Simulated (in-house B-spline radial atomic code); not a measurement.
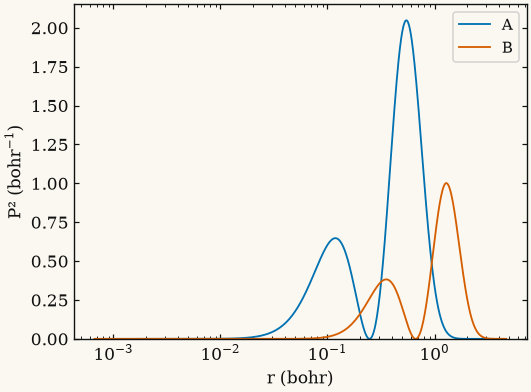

Zn¹²⁺ (Z = 30, 18 electrons); electrons: [Ne] 3s2 3p5 4d1 (high spin). Computed with an in-house B-spline radial code: non-relativistic r2SCAN, spin-polarised, spherical fractional occupations, point nucleus, basis-set limit.

The plot shows the radial probability densities P² of 4d up and 3p up.

**Which curve belongs to which orbital?**

A is 3p up; B is 4d up. 3p up: outer maximum at 0.545 bohr, ⟨r⟩ = 0.601 bohr, 1 node, eigenvalue −417.8 eV; 4d up: outer maximum at 1.29 bohr, ⟨r⟩ = 1.33 bohr, 1 node, eigenvalue −164.4 eV.

Run time: the calculation behind this took 0.18 s (wall time) on one thread (processor not recorded).
